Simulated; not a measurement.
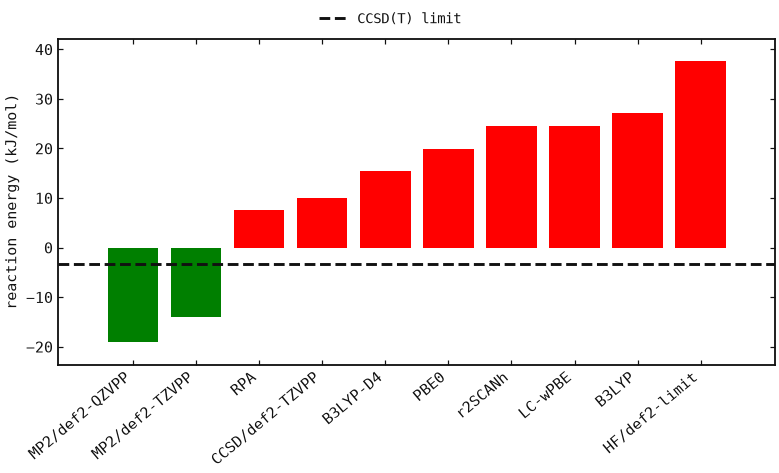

Electronic reaction energy of CBr₂ClF (FC(Cl)(Br)Br) + HBr (Br) → CBr₃Cl (ClC(Br)(Br)Br) + HF (F) (SMILES in brackets) at several levels (functionals in def2-TZVPP unless a basis is named), isolated molecules at PBE0-D4 triple-zeta geometries, minima by their frequencies, no zero-point or thermal terms. The line is frozen-core CCSD(T) at the basis limit (MP2 extrapolated from triple and quadruple zeta, plus CCSD(T) less MP2 in a smaller set). RPA holds a correlation term that converges slowly with the basis, so part of the distance to the limit is basis error. No dispersion term is added to PBE0, r2SCANh, LC-wPBE and B3LYP. The distance of MP2/def2-QZVPP, MP2/def2-TZVPP and CCSD/def2-TZVPP to the limit includes basis error. The limit lies 8.9 kJ/mol from CCSD(T)/def2-TZVPP, so the line itself is uncertain by a part of that.

What do zero-point energy and temperature add?

Answer. Zero-point change 2.7 kJ/mol; at 298.15 K and 1 bar the CCSD(T) limit plus thermal terms gives an enthalpy of reaction of 1.5 and a free energy of 4.7 kJ/mol (harmonic PBE0-D4 modes, ideal gas).

What range do the values span, the line included?

Answer. From −19.1 kJ/mol (MP2/def2-QZVPP) to 37.6 kJ/mol (HF/def2-limit).

Note: no scalar relativity up to krypton; outer-core shells are correlated without core-valence functions, which makes the correlated values less sure.
